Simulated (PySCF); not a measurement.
# C5H8F2: a tour of settings

Aim: see how C5H8F2 (`FC/C=C\CCF`) answers to the choice of functional, basis, grid and SCF options, and what happens with inputs that are wrong on purpose.

Computed with PySCF 2.14.0, with density-fitted response routines of our own, on a single molecule in the gas phase. Atoms count from 0, in the outputs and in this text.

### Step 1. Starting geometry

15 atoms, charge 0, multiplicity 1; geometry from: GFN2-xTB.

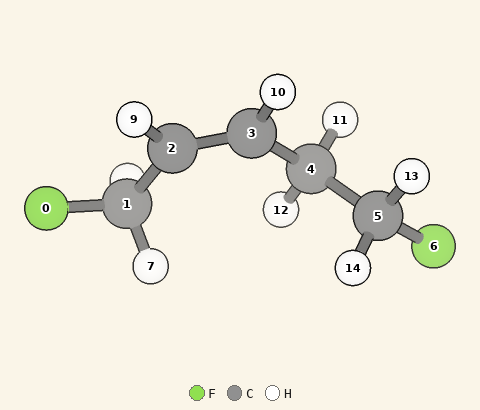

The starting geometry (fluorine green, carbon grey, hydrogen white), atoms numbered.

### Step 2. J couplings: mPW1PW91/6-31G

The job: settings as JSON, then the geometry in Å.

```
{"job": {"kind": "j", "xc": "mPW1PW91", "basis": "6-31G", "scf": {"guess": "huckel"}}, "charge": 0, "multiplicity": 1}
F      3.388471    -0.233268    -0.348932
C      2.064203    -0.517406    -0.127059
C      1.326093     0.729081     0.253055
C      0.025167     0.818595     0.476039
C     -0.960026    -0.304110     0.388294
C     -2.040495     0.014131    -0.642494
F     -2.961327    -1.003452    -0.690643
H      1.681005    -0.955606    -1.056690
H      2.036674    -1.268303     0.672652
H      1.958795     1.599913     0.344033
H     -0.397401     1.776464     0.746228
H     -1.446372    -0.440206     1.358392
H     -0.471740    -1.240325     0.118428
H     -2.588981     0.925380    -0.381706
H     -1.618480     0.107103    -1.648475
```

With the program's defaults for keys left out, this is: mPW1PW91/6-31G indirect spin-spin coupling, non-relativistic, gas phase.

Started as:

```
$ OMP_NUM_THREADS=1 python probes_run.py task.json out
```

One launch serves the whole session: the jobs run in the order shown.

Log:

```text
final grid: 122224 points
cycle   1  E = -385.2785854814  dE =  6.231e+00  |g| = 6.340e+00  |ddm| = 9.062e+00
cycle   2  E = -353.0635398295  dE =  3.222e+01  |g| = 8.155e+00  |ddm| = 2.504e+01
cycle   3  E = -369.6882715870  dE = -1.662e+01  |g| = 6.058e+00  |ddm| = 3.203e+01
cycle   4  E = -390.2529852257  dE = -2.056e+01  |g| = 3.565e+00  |ddm| = 2.304e+01
cycle   5  E = -394.3131554582  dE = -4.060e+00  |g| = 1.411e+00  |ddm| = 4.920e+00
cycle   6  E = -394.7359489711  dE = -4.228e-01  |g| = 4.955e-01  |ddm| = 2.140e+00
cycle   7  E = -394.7801149128  dE = -4.417e-02  |g| = 3.403e-01  |ddm| = 6.533e-01
cycle   8  E = -394.7993592213  dE = -1.924e-02  |g| = 1.129e-01  |ddm| = 3.295e-01
cycle   9  E = -394.8020025837  dE = -2.643e-03  |g| = 6.002e-02  |ddm| = 1.387e-01
cycle  10  E = -394.8027948318  dE = -7.922e-04  |g| = 1.118e-02  |ddm| = 9.228e-02
cycle  11  E = -394.8028218267  dE = -2.699e-05  |g| = 4.556e-03  |ddm| = 1.767e-02
cycle  12  E = -394.8028259550  dE = -4.128e-06  |g| = 5.802e-04  |ddm| = 4.618e-03
cycle  13  E = -394.8028260406  dE = -8.560e-08  |g| = 2.039e-04  |ddm| = 9.999e-04
cycle  14  E = -394.8028260493  dE = -8.719e-09  |g| = 6.786e-05  |ddm| = 2.404e-04
cycle  15  E = -394.8028260504  dE = -1.083e-09  |g| = 2.364e-05  |ddm| = 1.161e-04
cycle  16  E = -394.8028260506  dE = -1.355e-10  |g| = 5.368e-06  |ddm| = 2.962e-05
converged SCF energy = -394.8028260506

Indirect spin-spin couplings (Hz)
  i      j    bonds     total        FC       PSO       DSO        SD
  0 F    1 C    1   -222.055  -273.028    30.454     0.934    19.585
  0 F    2 C    2     35.256    34.462    -0.248     0.022     1.020
  0 F    3 C    3      8.867     9.541    -0.488    -0.300     0.114
  0 F    4 C    4     -0.941    -0.664    -0.096    -0.170    -0.011
  0 F    5 C    5     -0.344    -0.353     0.120    -0.119     0.009
  0 F    7 H    2     58.236    52.299    10.500    -0.824    -3.740
  0 F    8 H    2     58.709    52.921    10.399    -0.850    -3.761
  0 F    9 H    3     17.482    17.607     0.191     0.441    -0.757
  0 F   10 H    4      0.802     1.394     0.645    -1.152    -0.085
  0 F   11 H    5     -0.908    -0.593     0.515    -0.870     0.040
  0 F   12 H    5      0.182     0.195     0.235    -0.438     0.189
  1 C    2 C    1     60.303    61.258    -1.213     0.259         -
  1 C    3 C    2     -0.746    -0.578    -0.163    -0.005         -
  1 C    4 C    3      4.155     4.137    -0.029     0.047         -
  1 C    5 C    4     -1.510    -1.533     0.021     0.003         -
  1 C    7 H    1    164.219   163.049     0.037     1.132         -
  1 C    8 H    1    165.017   163.860     0.037     1.121         -
  1 C    9 H    2     -3.647    -3.583     0.074    -0.137         -
  1 C   10 H    3     10.632    10.922     0.117    -0.407         -
  1 C   11 H    4     -2.103    -2.088     0.093    -0.108         -
  1 C   12 H    4      0.501     0.002     0.012     0.487         -
  1 C   13 H    5      0.191     0.254     0.096    -0.160         -
  1 C   14 H    5      0.210     0.114    -0.003     0.099         -
  2 C    3 C    1     91.340    99.563    -8.437     0.215         -
  2 C    4 C    2     -3.769    -3.419    -0.334    -0.015         -
  2 C    5 C    3      7.857     7.757     0.123    -0.024         -
  2 C    6 F    4      1.660     1.631     0.814    -0.200    -0.585
  2 C    7 H    2     -8.366    -8.253    -0.043    -0.070         -
  2 C    8 H    2     -9.055    -8.962    -0.020    -0.073         -
  2 C    9 H    1    170.266   169.058     0.167     1.040         -
  2 C   10 H    2     -7.623    -5.814    -1.440    -0.369         -
  2 C   11 H    3     10.691    10.954     0.045    -0.308         -
  2 C   12 H    3      4.280     4.569    -0.385     0.095         -
  2 C   13 H    4     -0.583    -0.508     0.122    -0.196         -
  2 C   14 H    4     -0.544    -0.588     0.027     0.017         -
  3 C    4 C    1     52.235    52.958    -0.963     0.240         -
  3 C    5 C    2     -3.733    -3.789     0.000     0.056         -
  3 C    6 F    3     12.940    13.892    -1.174    -0.236     0.457
  3 C    7 H    3      8.468     8.699    -0.181    -0.049         -
  3 C    8 H    3      9.114     9.345    -0.153    -0.078         -
  3 C    9 H    2     -9.178    -7.402    -1.390    -0.386         -
  3 C   10 H    1    163.898   162.573     0.309     1.016         -
  3 C   11 H    2    -13.140   -13.174     0.075    -0.041         -
  3 C   12 H    2     -5.796    -5.542    -0.192    -0.063         -
  3 C   13 H    3      1.797     1.714    -0.040     0.124         -
  3 C   14 H    3      1.103     0.955     0.032     0.116         -
  4 C    5 C    1     48.781    49.131    -0.598     0.248         -
  4 C    6 F    2     28.422    28.031    -0.549     0.010     0.930
  4 C    7 H    4     -1.540    -1.662    -0.072     0.194         -
  4 C    8 H    4     -1.791    -1.899    -0.049     0.158         -
  4 C    9 H    3      9.958    10.308     0.073    -0.423         -
  4 C   10 H    2      0.370     0.483     0.051    -0.164         -
  4 C   11 H    1    155.697   153.733     0.922     1.042         -
  4 C   12 H    1    152.062   150.045     0.915     1.101         -
  4 C   13 H    2     -2.001    -1.945     0.037    -0.093         -
  4 C   14 H    2     -2.154    -2.106     0.032    -0.079         -
  5 C    6 F    1   -232.642  -280.370    27.939     0.925    18.864
  5 C    7 H    5      2.808     2.721    -0.035     0.123         -
  5 C    8 H    5      2.622     2.647     0.066    -0.091         -
  5 C    9 H    4     -2.803    -2.745     0.143    -0.202         -
  5 C   10 H    3      3.846     3.640     0.092     0.114         -
  5 C   11 H    2    -10.393   -10.406     0.030    -0.016         -
  5 C   12 H    2     -7.046    -7.046     0.003    -0.003         -
  5 C   13 H    1    163.420   162.348    -0.033     1.105         -
  5 C   14 H    1    164.751   163.673    -0.031     1.109         -
  6 F    7 H    6      0.488     0.199     0.399     0.009    -0.119
  6 F    8 H    6      0.925     0.837     0.447    -0.294    -0.065
  6 F    9 H    5      1.508     1.585     0.754    -0.940     0.108
  6 F   10 H    4     -1.773    -1.575     0.603    -0.953     0.153
  6 F   11 H    3      4.001     2.789     1.674    -0.014    -0.448
  6 F   12 H    3      4.171     2.860     1.634     0.035    -0.358
  6 F   13 H    2     57.233    51.885     9.854    -0.884    -3.621
  6 F   14 H    2     57.974    52.733     9.761    -0.869    -3.652
  7 H    8 H    2    -21.775   -20.840     0.933    -1.868         -
  7 H    9 H    3      4.177     5.499     0.820    -2.141         -
  7 H   10 H    4     -5.646    -4.641     0.529    -1.534         -
  7 H   11 H    5      2.917     3.359     0.384    -0.826         -
  7 H   12 H    5      1.345    -0.031    -0.897     2.273         -
  7 H   13 H    6     -0.491    -0.170     0.256    -0.578         -
  7 H   14 H    6      0.527    -0.209    -0.448     1.184         -
  8 H    9 H    3      3.505     4.716     0.777    -1.989         -
  8 H   10 H    4     -5.843    -4.850     0.526    -1.519         -
  8 H   11 H    5      4.656     4.594    -0.022     0.085         -
  8 H   12 H    5      1.344     0.158    -0.766     1.952         -
  8 H   13 H    6     -0.519    -0.059     0.393    -0.853         -
  8 H   14 H    6     -0.360    -0.188     0.207    -0.379         -
  9 H   10 H    3     14.140    14.643    -0.298    -0.205         -
  9 H   11 H    4     -5.099    -4.168     0.549    -1.481         -
  9 H   12 H    4     -1.800    -0.710     0.530    -1.620         -
  9 H   13 H    5     -0.245     0.149     0.307    -0.701         -
 10 H   11 H    3      5.145     5.360     0.176    -0.390         -
 10 H   12 H    3     10.985    12.686     0.978    -2.679         -
 10 H   13 H    4      0.474    -0.387    -0.498     1.359         -
 10 H   14 H    4     -0.506    -0.295     0.204    -0.415         -
 11 H   12 H    2    -19.257   -18.442     0.876    -1.691         -
 11 H   13 H    3      4.981     5.039     0.149    -0.207         -
 11 H   14 H    3     11.273    12.963     1.040    -2.730         -
 12 H   13 H    3     11.000    12.701     0.970    -2.670         -
 12 H   14 H    3      5.066     5.114     0.046    -0.093         -
 13 H   14 H    2    -14.873   -13.760     0.849    -1.962         -
```

Wall time 14 s (1 thread of Intel Xeon at 2.60GHz, shared host); peak memory 0.53 GiB.

This basis has no tight s functions, so the Fermi-contact terms are rough.

Beyond four bonds or across contacts, the largest of 1 Hz or more: H8–H11 4.7 Hz, H7–H11 2.9 Hz, C5–H7 2.8 Hz, C5–H8 2.6 Hz.

Couplings of 1 Hz or more over one to four bonds, nine at most for each number, with means over like pairs (isotopes 13C, 19F, 1H):

| pair | bonds | J (Hz) | Fermi contact (Hz) | dihedral (°) |
| --- | --- | --- | --- | --- |
| C5–F6 | 1 | -232.6 | -280.4 | – |
| F0–C1 | 1 | -222.1 | -273.0 | – |
| C2–H9 | 1 | 170.3 | 169.1 | – |
| C1–H7 | 1 | 164.6 | 163.5 | – |
| C5–H13 | 1 | 164.1 | 163.0 | – |
| C3–H10 | 1 | 163.9 | 162.6 | – |
| C4–H11 | 1 | 153.9 | 151.9 | – |
| C2–C3 | 1 | 91.3 | 99.6 | – |
| C1–C2 | 1 | 60.3 | 61.3 | – |
| F0–H7 | 2 | 58.5 | 52.6 | – |
| F6–H13 | 2 | 57.6 | 52.3 | – |
| F0–C2 | 2 | 35.3 | 34.5 | – |
| C4–F6 | 2 | 28.4 | 28.0 | – |
| H7–H8 | 2 | -21.8 | -20.8 | – |
| H11–H12 | 2 | -19.3 | -18.4 | – |
| H13–H14 | 2 | -14.9 | -13.8 | – |
| C3–H11 | 2 | -9.5 | -9.4 | – |
| C3–H9 | 2 | -9.2 | -7.4 | – |
| F0–H9 | 3 | 17.5 | 17.6 | -4 |
| H9–H10 | 3 | 14.1 | 14.6 | 0 |
| C3–F6 | 3 | 12.9 | 13.9 | -178 |
| H11–H14 | 3 | 11.1 | 12.8 | -177 |
| C1–H10 | 3 | 10.6 | 10.9 | 180 |
| C4–H9 | 3 | 10.0 | 10.3 | -180 |
| F0–C3 | 3 | 8.9 | 9.5 | 177 |
| C3–H7 | 3 | 8.8 | 9.0 | 59 |
| H10–H11 | 3 | 8.1 | 9.0 | – |
| H7–H10 | 4 | -5.7 | -4.7 | – |
| H9–H11 | 4 | -3.4 | -2.4 | – |
| C5–H9 | 4 | -2.8 | -2.7 | – |
| F6–H10 | 4 | -1.8 | -1.6 | – |
| C4–H7 | 4 | -1.7 | -1.8 | – |
| C2–F6 | 4 | 1.7 | 1.6 | – |
| C1–C5 | 4 | -1.5 | -1.5 | – |

Means hide unlike values in this fixed geometry: C3–H11 from -13.1 to -5.8 Hz; H10–H11 from 5.1 to 11.0 Hz. They hold only if the pairs exchange fast.

The spin-dipole term was solved for some atoms only; pairs without it lack that part.

[end of part 1 of 2]
